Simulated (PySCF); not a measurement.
```xyz
12

Si    1.8682    0.0786    0.1572
N     0.1272   -0.1504    0.0397
C    -0.6375   -1.2676    0.2001
N    -1.9054   -1.0472    0.0369
C    -2.0246    0.2803   -0.2497
C    -0.7809    0.8350   -0.2493
Cl   -0.2383    2.4241   -0.5292
H     2.3269    0.5516   -1.1446
H     2.3493   -1.2606    0.4785
H     2.1023    1.0405    1.2291
H    -0.2100   -2.2199    0.4384
H    -2.9760    0.7350   -0.4331
```

Geometry: GFN2-xTB.

Level of theory: PySCF 2.14.0, PBE0/def2-SVPD, SCF density, gas phase.

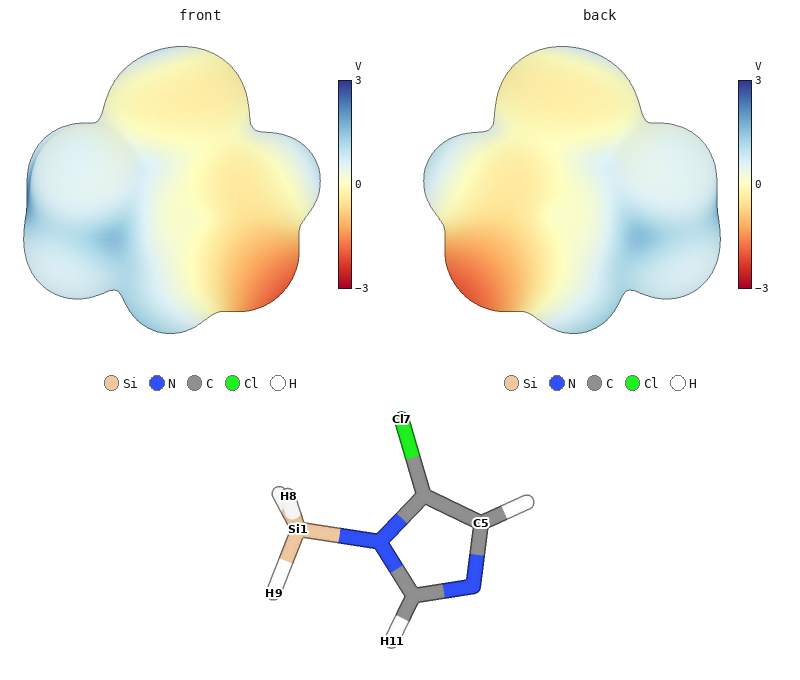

C3H5ClN2Si (SMILES [SiH3]n1cncc1Cl). The electrostatic potential painted on the density surface at 0.002 e/bohr³, seen from the front and from behind; red is negative and blue positive. The bare structure is drawn below in the same view.

Question: Which sites attract a positive test charge, and which a negative one?

Answer: A positive charge is drawn to the negative regions and a negative charge to the positive ones. The most negative region (about −1.9 V, or −44 kcal/mol for a unit charge) lies over N4, the most positive (about +2.1 V, or +48 kcal/mol for a unit charge) over Si1. Cl7 shows a σ-hole: about +0.8 V, or +18 kcal/mol for a unit charge at the tip opposite its bond, against about 0.0 V on its flanks. N4 is a likely acceptor of a hydrogen bond.

Question: How polar is the molecule by this calculation?

Answer: Its dipole moment is 3.06 D.

Cost: the TDDFT PBE0/def2-SVPD run behind this (12 atoms in its input) took 47 s of wall time on one thread of Arm Neoverse N1, with a peak memory of 0.8 GiB. The host was shared with other jobs.
